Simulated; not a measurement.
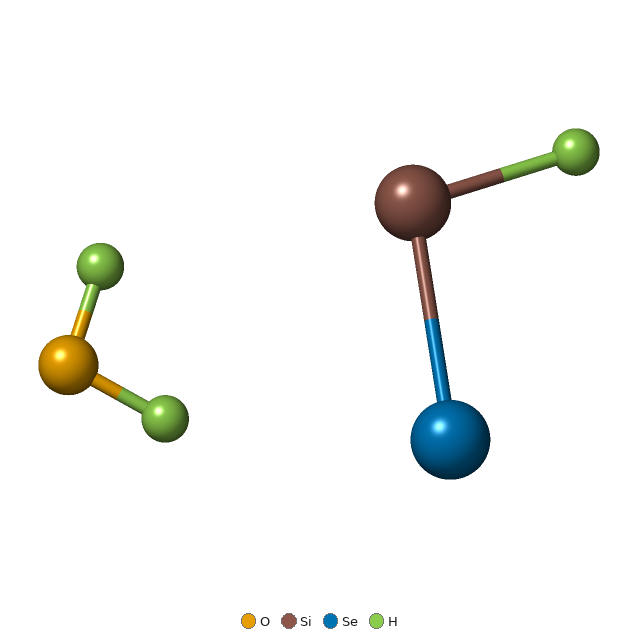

Charge −1, singlet. Computed geometry: PBE0-D4/def2-TZVPD optimisation. No frequency run is at hand to confirm it as a minimum. Method: RKS PBE0-D4/def2-TZVPPD.

What does the calculation give?

The species is H₃OSeSi⁻.
- HOMO energy (Kohn–Sham orbital): −0.95 eV

Cost: the PBE0-D4/def2-TZVPPD run behind this (6 atoms in its input) took 2.6 s on 2 threads of Intel Xeon Platinum 8488C. The host was shared, so the time is rough. The program was a development build.
